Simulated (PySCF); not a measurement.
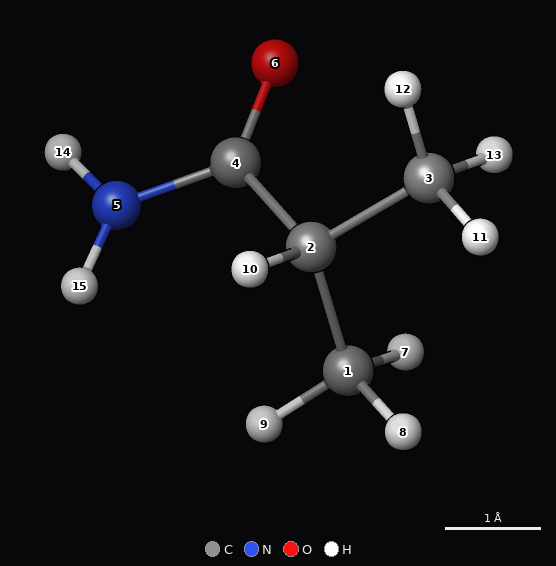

C4H9NO, before the relaxation. Style: ball-and-stick. Shown at a tilt.

The start comes from MMFF94s.

Theory: PBE0-D3(BJ)/def2-SVP geometry optimisation, gas phase (PySCF).

```xyz
15

C    -0.6758   -1.2867    0.0720
C    -0.0709    0.0910   -0.1884
C    -1.1707    1.1222   -0.4267
C     0.8201    0.5034    0.9754
N     1.9813   -0.2036    1.0899
O     0.5561    1.3966    1.7714
H    -1.2687   -1.2904    0.9935
H    -1.3265   -1.5900   -0.7548
H     0.1026   -2.0493    0.1803
H     0.5560    0.0403   -1.0875
H    -1.7770    0.8511   -1.2974
H    -0.7416    2.1134   -0.6099
H    -1.8371    1.2047    0.4391
H     2.6036    0.0376    1.8502
H     2.2486   -0.9403    0.4533
```

Question: What does the optimiser find from here?

Answer: The energy falls by 0.030 eV in 6 geometry steps. Largest force component: 0.72 eV/Å at the start, 0.016 eV/Å at the end. The largest move after the best rigid fit is that of H15, 0.27 Å. Largest moves by element: H 0.27 Å, O 0.26 Å, N 0.10 Å, C 0.06 Å. Near-neighbour distances that change, for instance: C4–O6 1.225 → 1.214 Å, C2–H10 1.097 → 1.105 Å, C2–C3 1.526 → 1.520 Å, C1–H7 1.096 → 1.101 Å. The run took about 40 core-seconds on a shared host.

Step by step:

```json
{"step": "0", "E − E(0), eV": "0.0000", "largest force component, eV/Å": "0.7248"}
{"step": "1", "E − E(0), eV": "-0.0236", "largest force component, eV/Å": "0.2076"}
{"step": "2", "E − E(0), eV": "-0.0246", "largest force component, eV/Å": "0.2940"}
{"step": "3", "E − E(0), eV": "-0.0281", "largest force component, eV/Å": "0.1505"}
{"step": "4", "E − E(0), eV": "-0.0290", "largest force component, eV/Å": "0.0944"}
{"step": "5", "E − E(0), eV": "-0.0295", "largest force component, eV/Å": "0.0117"}
{"step": "6", "E − E(0), eV": "-0.0298", "largest force component, eV/Å": "0.0164"}
```

Final geometry:

```xyz
15

C    -0.7167   -1.3016    0.0945
C    -0.0797    0.0629   -0.1797
C    -1.1254    1.1327   -0.4464
C     0.7912    0.4587    1.0114
N     2.0177   -0.1291    1.0427
O     0.4109    1.2129    1.8828
H    -1.3473   -1.2540    0.9959
H    -1.3531   -1.6100   -0.7490
H     0.0396   -2.0850    0.2542
H     0.5776   -0.0329   -1.0633
H    -1.7606    0.8530   -1.3002
H    -0.6594    2.1049   -0.6627
H    -1.7605    1.2670    0.4410
H     2.6217    0.0574    1.8321
H     2.3441   -0.7369    0.3068
```

After the run, drawn alike:

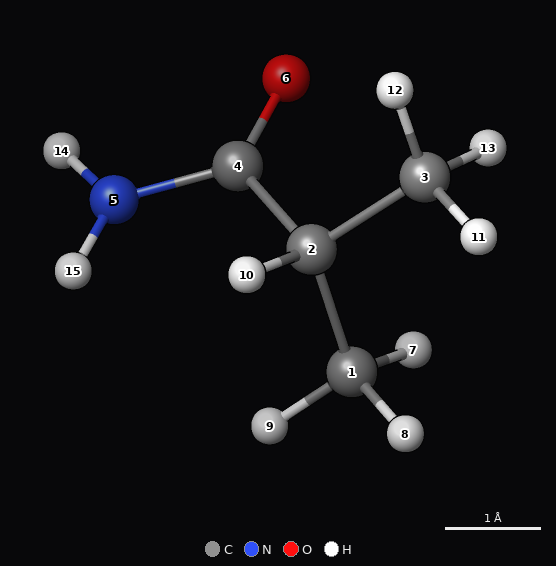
